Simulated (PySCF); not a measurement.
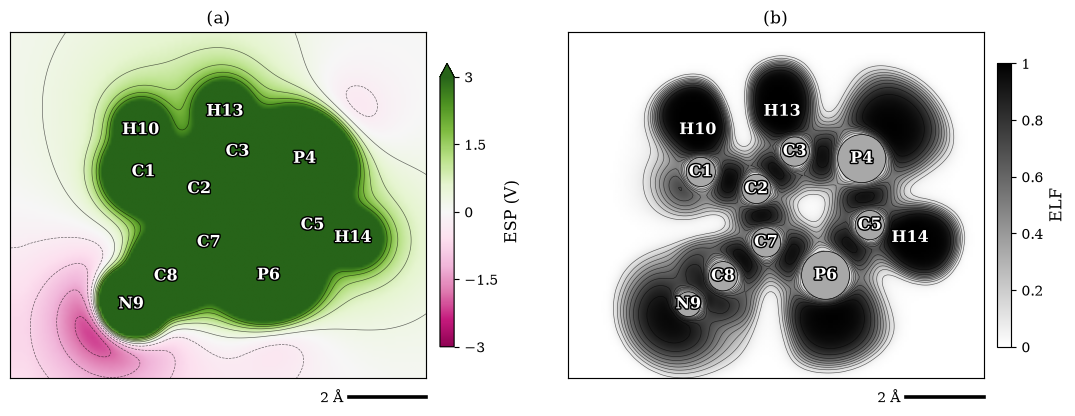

Figure. C₆H₅NP₂ (SMILES Cc1cpcpc1C#N). (a) molecular electrostatic potential; (b) ELF on the plane of atoms C2, C7 and C8. Grey discs cover the atomic cores in the ELF map.

Geometry: GFN2-xTB.

The calculation used PySCF 2.14.0, PBE0/pcSseg-1, SCF density, gas phase, non-relativistic.

Input

```
{"job": {"kind": "nmr", "xc": "PBE0", "basis": "pcSseg-1"}, "charge": 0, "multiplicity": 1}
C     -1.648676     0.925628     0.036920
C     -0.249664     0.381076     0.075881
C      0.777024     1.213974     0.472596
P      2.476536     0.888393     0.619807
C      2.595387    -0.768741     0.144189
P      1.400534    -1.904428    -0.365084
C     -0.075165    -0.960399    -0.297417
C     -1.217583    -1.693549    -0.682694
N     -2.136116    -2.303943    -1.001890
H     -1.669540     1.975532     0.319067
H     -2.290421     0.366157     0.717669
H     -2.069036     0.821131    -0.963166
H      0.502196     2.230410     0.734034
H      3.603847    -1.171715     0.167921
```

Command:

```sh
OMP_NUM_THREADS=1 python probes_run.py task.json out
```

Read the bonding off the picture.

The plane passes through C, P, N and H nuclei.
C–N (1.15 Å): the ELF peaks at about 0.85 between the atoms; a short, multiple covalent bond.
C–C (1.38 Å): the ELF peaks at about 0.95 between the atoms: a covalent bond.
C–P (1.73 Å): the ELF peaks at about 0.95 between the atoms (a covalent bond).
C–H (1.08 Å): the ELF climbs to about 1 towards the hydrogen, as it does in any bond to H (a covalent bond by its length).
C–C (1.50 Å): the ELF peaks at about 0.95 between the atoms; a shared electron pair.
The ELF also peaks beside N9, P6 and P4, away from the bonds: lone-pair regions.
Outside the dense part of the molecule the potential is most negative (−2.1 V) near N9.

Run time: the PBE0/pcSseg-1 NMR shielding run behind this (14 atoms in its input) needed 76 s of wall time on one thread of Arm Neoverse N1, with a peak memory of 0.84 GiB. The host was shared with other jobs, which can slow a run.
